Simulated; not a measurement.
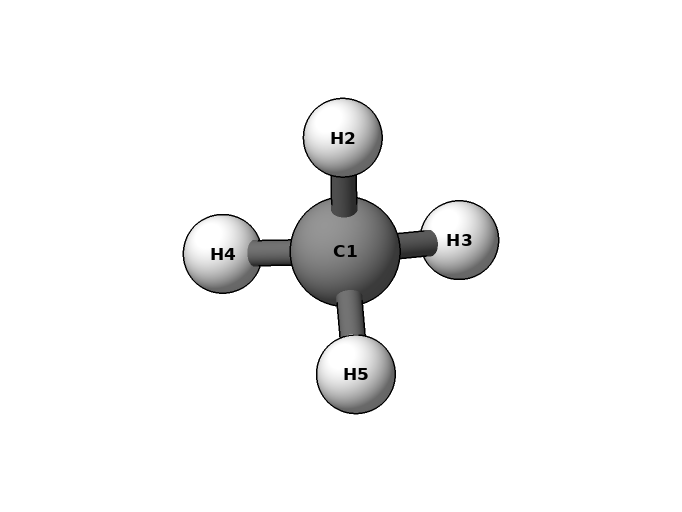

The questions are on Mulliken charges. Computed geometry: PBE0-D4/def2-TZVP optimisation. No frequency run is at hand to confirm it as a minimum. Level of theory: RKS PBE0-D4/def2-TZVP.

Give the Mulliken charges atom by atom.

```csv
atom,value (e)
C1,−0.53
H2,0.13
H3,0.13
H4,0.13
H5,0.13
```

Mulliken values depend strongly on the basis set and can even reverse the polarity of a bond.

The PBE0-D4/def2-TZVP relaxation behind this (5 atoms in its input) needed 0.3 s (wall time) on 4 threads of AMD EPYC 9R45. The host was shared, so the time is rough. The program was a development build.
